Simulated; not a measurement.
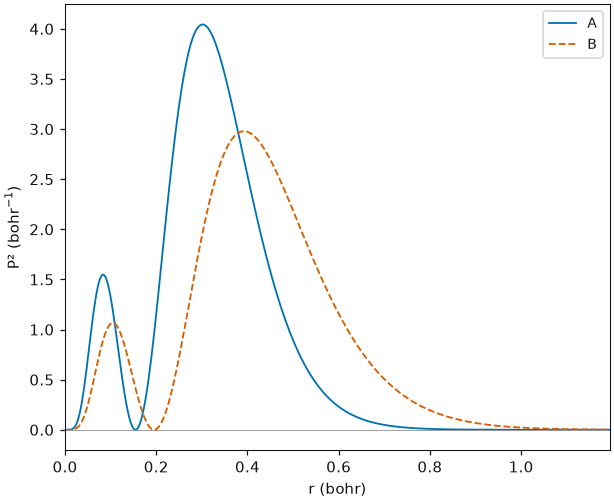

Two nuclei with the same 57 electrons, [Kr] 4d10 4f11 (open shells shared over both j by 2j + 1), were computed: Bk⁴⁰⁺; Tl²⁴⁺. Computed with the in-house radial solver: Dirac Kohn-Sham, LDA (Slater exchange, Perdew-Wang correlation), spin-unpolarised, spherical densities, finite nucleus.

The plot shows P² of the 4d5/2 orbital in both runs (large components where relativistic).

> Assign A and B.

A is Bk⁴⁰⁺ (⟨r⟩ = 0.319 bohr, eigenvalue −2217 eV); B is Tl²⁴⁺ (⟨r⟩ = 0.426 bohr, eigenvalue −998.7 eV). The larger nuclear charge pulls the orbital in.

Cost: of two timed runs behind this, the shorter needed 0.16 s of wall time and the longer 0.17 s, on one thread (processor not recorded).
